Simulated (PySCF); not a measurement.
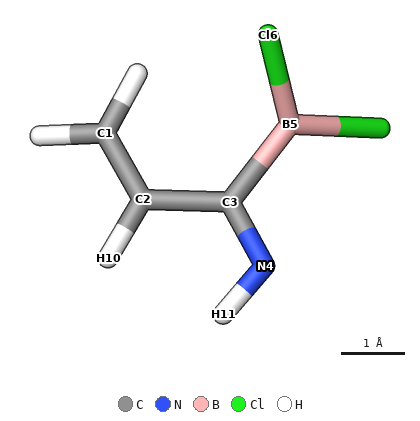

The structure as given in the input (stick view, seen at a tilt; atoms are numbered from 1 in the order of the input). Bond lengths as drawn: B–C 1.58 Å, B–Cl 1.74 to 1.75 Å, C–C 1.34 to 1.47 Å, C–H 1.09 to 1.10 Å, C–N 1.28 Å and H–N 1.03 Å.

## C3H4BCl2N: core-level calculation

System: C3H4BCl2N.
Method: delta-SCF UKS PBE0, pcX-2 on the ionised atom, pcseg-1 elsewhere, spin-free X2C (PySCF 2.14.0).

Figures and captions count atoms from 1; the log counts them from 0 in places.

**Input file**
```
{"job": {"kind": "xps", "xc": "PBE0"}, "charge": 0, "multiplicity": 1}
C     -1.310459    -0.964669     0.667850
C     -1.019004     0.068869    -0.130238
C      0.336076     0.572307    -0.397139
N      0.601752     1.553717    -1.177272
B      1.638184    -0.082223     0.214718
Cl     2.070411    -1.727170    -0.193212
Cl     2.678783     0.839859     1.260971
H     -2.343471    -1.280151     0.831531
H     -0.530404    -1.539517     1.175735
H     -1.828726     0.616143    -0.631644
H     -0.257187     1.922256    -1.607566
```

The first line tells a small driver script what to run in PySCF; the rest is the geometry in Å.

Run on 1 CPU thread, shared host.

Launch command:
```bash
OMP_NUM_THREADS=1 python <driver script> task.json out
```

**Output**
```
ground state, core basis on atom 0 (C), 157 functions
  cycle   1  E = -1118.72178282  |g| = 3.96e-01
  cycle   2  E = -1118.68213176  |g| = 5.85e-01
  cycle   3  E = -1118.76180819  |g| = 1.22e-01
  cycle   4  E = -1118.76518505  |g| = 3.91e-02
  cycle   5  E = -1118.76551664  |g| = 1.45e-02
  cycle   6  E = -1118.76557382  |g| = 3.49e-03
  cycle   7  E = -1118.76557748  |g| = 1.24e-03
  cycle   8  E = -1118.76557735  |g| = 2.82e-04
  E(ground) = -1118.76591318 Eh
hole in C 1s of atom 0
  cycle   1  E = -1107.51182162  |g| = 1.51e+00
  cycle   2  E = -1106.71223380  |g| = 1.84e+00
[... 98 cycles left out ...]
  cycle  10  E = -1015.08983389  |g| = 2.67e-04
  E(ion) = -1015.09011562 Eh   <S^2> = 0.7512   hole on atom = 1.000   binding energy = 2826.200 eV
hole in Cl 2p of atom 5
  cycle   1  E = -1110.89339089  |g| = 1.66e+00
  cycle   2  E = -1110.97102942  |g| = 1.15e+00
  cycle   3  E = -1111.29921441  |g| = 3.09e-01
  cycle   4  E = -1111.33505361  |g| = 1.96e-01
  cycle   5  E = -1111.35192282  |g| = 6.66e-02
  cycle   6  E = -1111.35415204  |g| = 1.59e-02
  cycle   7  E = -1111.35427498  |g| = 3.56e-03
  cycle   8  E = -1111.35428183  |g| = 7.58e-04
  cycle   9  E = -1111.35428157  |g| = 3.69e-04
  E(ion) = -1111.35450389 Eh   <S^2> = 0.7523   hole on atom = 1.001   binding energy = 206.713 eV
  2p3/2 = 206.077 eV   2p1/2 = 207.723 eV
```

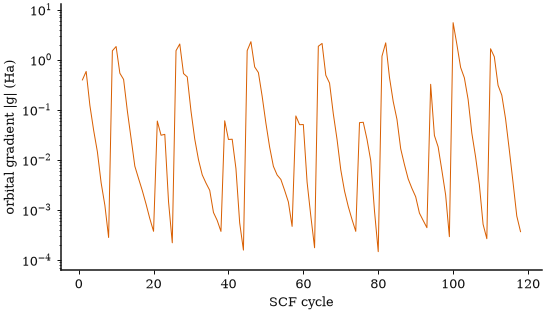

Convergence of the self-consistent field: orbital gradient |g| against the SCF cycle. All cycles printed in the log are drawn one after another.

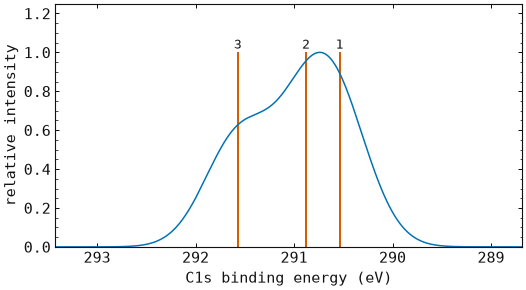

C1s binding energies by ΔSCF of the atoms computed, labelled by atom number, with a Gaussian envelope of 0.8 eV full width. They run from 290.54 eV (atom 1) to 291.57 eV (atom 3).

**Summary**

| quantity | value |
| --- | --- |
| outcome | converged |
| wall time | 31 s |
| peak memory | 0.83 GiB |

Hardware used: one thread of AMD EPYC 9R45. The machine was shared with other jobs.
